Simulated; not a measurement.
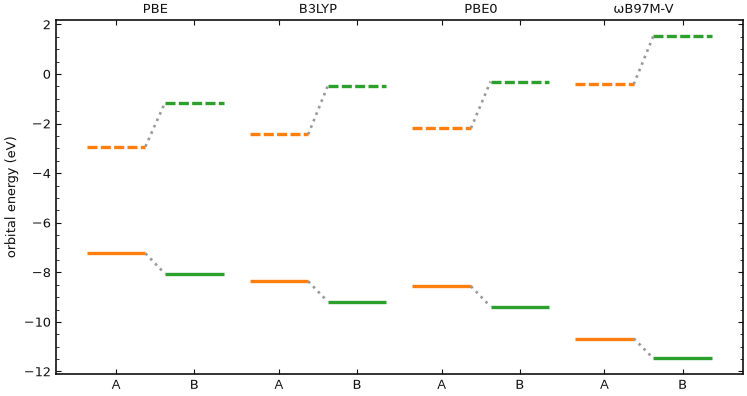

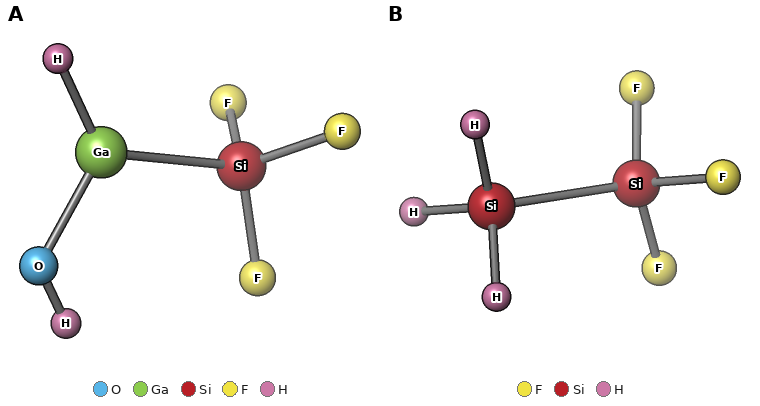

One change: A, GaSiH₂OF₃ (SMILES [OH][GaH][Si](F)(F)F), becomes B, Si₂H₃F₃ (SMILES F[Si](F)(F)[SiH3]). GaH₂O (bound through Ga) on Si is replaced by SiH₃. HOMO (solid) and LUMO (dashed) computed in def2-TZVPP at PBE0-D4/def2-TZVP geometries, both minima by their frequencies, gas phase. Empty levels above zero depend strongly on the basis.

**What does the change do to HOMO and LUMO?**

PBE: the HOMO falls by 0.83 eV, the LUMO rises by 1.77 eV, and the separation goes from 4.31 to 6.90 eV. B3LYP: the HOMO falls by 0.82 eV, the LUMO rises by 1.95 eV, and the separation goes from 5.93 to 8.70 eV. PBE0: the HOMO falls by 0.82 eV, the LUMO rises by 1.88 eV, and the separation goes from 6.38 to 9.08 eV. ωB97M-V: the HOMO falls by 0.80 eV, the LUMO rises by 1.94 eV, and the separation goes from 10.26 to 13.00 eV.

**Do the functionals agree on the effect?**

They agree on the direction for both levels; the HOMO shift lies between −0.83 and −0.80 eV and the LUMO shift between 1.77 and 1.95 eV, while the separations themselves differ by up to 6.1 eV between functionals.
